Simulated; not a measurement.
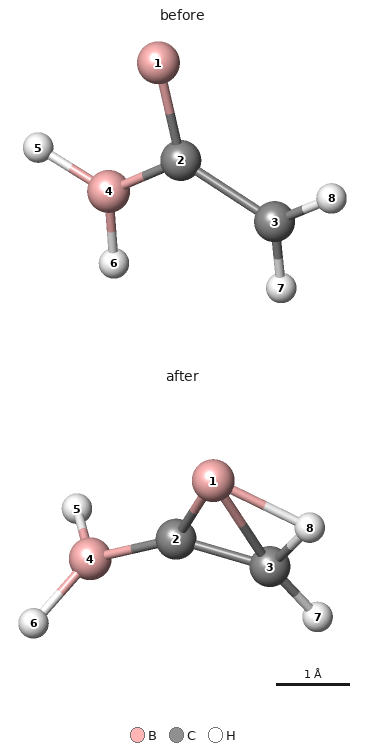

The structure of C$_{2}$H$_{4}$B$_{2}$ before (top) and after (bottom) a relaxation, at one scale.

Style: ball-and-stick. Shown from a free direction.



Computed with RKS PBE-D4/def2-SVP. Set-up: force threshold 0.03 eV/Å; at most 250 steps.

Question: Summarise the run.

Answer: The largest move after the best rigid fit is that of H6, 1.32 Å. By element the largest moves are H 1.32 Å, B 1.20 Å, C 0.26 Å. Among the contacts that change: B1–H8 3.025 → 1.486 Å, B1–C3 2.749 → 1.797 Å, C2–C3 1.549 → 1.350 Å, C2–B4 1.351 → 1.504 Å. Among the angles between lasting bonds that change: B1–C2–C3 126.1° → 75.5°, B1–C2–B4 113.2° → 145.0°, C3–C2–B4 120.7° → 139.5°. Among other motions, torsion angles change about C2–B4 by about 90°. After 22 accepted moves (25 points after the start) the energy has fallen by 1.849 eV. Largest force component: 7.6 eV/Å at the start, 0.027 eV/Å at the end. The line search rejected the trial steps at points 4, 21, 23 of the run, counted from 0.

Cost: the run behind this (8 atoms in its input) needed 26 s on 2 threads of Arm Neoverse V2. Command: `dft run in.yaml --threads 2 --pin off --events-out ev --progress --plain --max-ram 4352MiB`. The host was shared, and the program was a development build.
